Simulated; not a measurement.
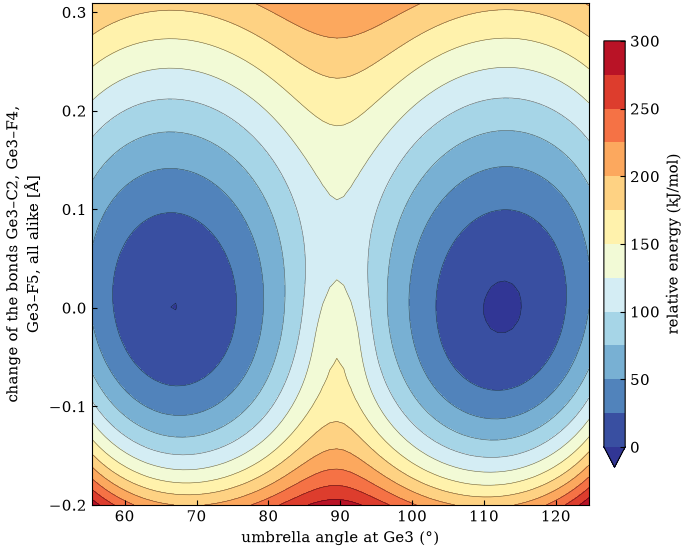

Energy landscape of CF₂GeN, SMILES N#[C][Ge]([F])[F], spin multiplicity 2. 
- First axis: umbrella angle at Ge3 (between each of its bonds and their common axis; 90 is planar). Second axis: change of the bonds Ge3–C2, Ge3–F4, Ge3–F5, all alike.
- Nothing is relaxed (all other coordinates rigid).
- The scan uses a 15 × 15 grid.
- Points are written as (first, second).
- Energies: kJ/mol, counted from the lowest grid point.
- Method: UKS PBE-D4/def2-SVP.

In the figure: filled contours. Between grid points the surface is interpolated. 

Question: Where are the wells?

Answer: The lowest grid point is at (114.7°, 0.018 Å). A higher local minimum lies near (65.3°, 0.018 Å) (1.4 kJ/mol above the lowest at that grid point). The highest grid point, (124.6°, −0.200 Å), lies 294 kJ/mol above the lowest. On the interpolated surface the easiest way out of the lowest well to the well at about (67°, 0.00 Å) passes a barrier of about 123 kJ/mol. Round the minimum the two coordinates are weakly coupled (coupling −0.06 in units of the two stiffnesses).

Each point was launched as `dft run input.yaml --threads 1 --pin off --max-ram 2560MiB --backend cpu --events-out ev --progress --plain --runs-dir out`. The whole map (225 points run) took 18 min on 1 thread of Arm Neoverse V2, on a shared host.
